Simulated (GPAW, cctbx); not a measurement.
# LiPb: does the functional change the density? PBE, LDA, revPBE and r²SCAN

LiPb, cubic, space group Pm3̄m (No. 221), with a = 3.560 Å. The same cell was run with PBE, LDA, revPBE and r²SCAN in GPAW, and the bars show how far three structure factors of the conventional cell lie from those by PBE. The geometry is the one relaxed with PBE. Core electrons are frozen as in free atoms, for r²SCAN as in those by PBE.

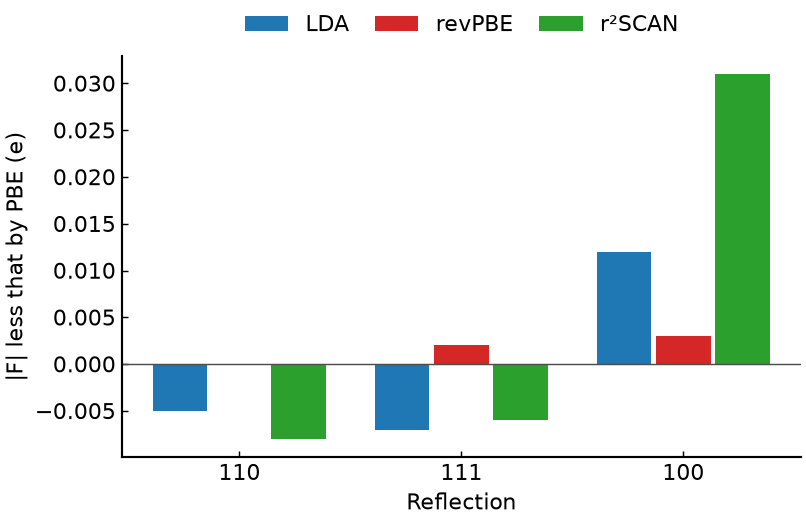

| functional | F(110) (e) | F(111) (e) | F(100) (e) |
| --- | --- | --- | --- |
| PBE | 71.272 | 64.359 | 72.383 |
| LDA | 71.267 | 64.352 | 72.395 |
| revPBE | 71.272 | 64.361 | 72.386 |
| r²SCAN | 71.264 | 64.353 | 72.414 |

The largest difference is 0.031 e, by r²SCAN on 100. For comparison, bonding itself changes |F| of 100 by −0.037 e with PBE, so the functional matters on that scale. Whether LiPb takes this structure at room conditions isn't tested here.

Unless a measurement is named, the values are calculated.

What the underlying runs cost (LiPb), on shared hosts:

| program | run | level | atoms | k-mesh | cutoff | hardware | runs | wall time |
| --- | --- | --- | --- | --- | --- | --- | --- | --- |
| GPAW | SCF and density | PBE | 2 | 7×7×7 | 550 eV | 4 MPI ranks of Arm Neoverse N1 | 1 | 7 s |
| cctbx | structure factors | – | – | – | – | 1 thread of Arm Neoverse N1 | 1 | 0.89 s |
| GPAW | SCF and density | LDA | 2 | 7×7×7 | 550 eV | 4 MPI ranks of Arm Neoverse V2 | 1 | 3.8 s |
| cctbx | structure factors | – | – | – | – | 1 thread of Arm Neoverse V2 | 3 | 0.22 to 0.29 s each |
| GPAW | SCF and density | revPBE | 2 | 7×7×7 | 550 eV | 4 MPI ranks of Arm Neoverse V2 | 1 | 4.1 s |
| GPAW | SCF and density | r2SCAN | 2 | 7×7×7 | 550 eV | 4 MPI ranks of Arm Neoverse V2 | 1 | 7.7 s |

Each time is that of one step. Some steps read the files of earlier runs, which need not all be listed here.
